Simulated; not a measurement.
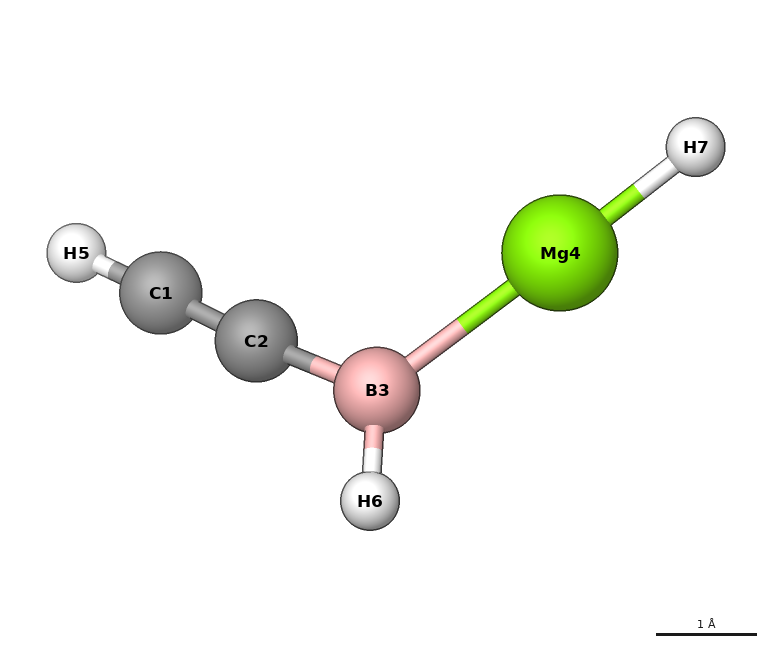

Numbered structure. The geometry was computed by an optimisation with PBE-D4/def2-SVP. No frequency run is at hand to confirm it as a minimum.

Estimate the angles C2–C1–H5, C1–C2–B3, C2–B3–Mg4, C2–B3–H6, Mg4–B3–H6, B3–Mg4–H7.

```csv
angle,degrees
C2–C1–H5,178.9
C1–C2–B3,176.2
C2–B3–Mg4,117.5
C2–B3–H6,117.6
Mg4–B3–H6,124.9
B3–Mg4–H7,178.8
```

Run time: the run behind this (7 atoms in its input) needed 13 s of wall time on 2 threads of AMD EPYC 7B13. The host was shared with other jobs. The program was a development build.
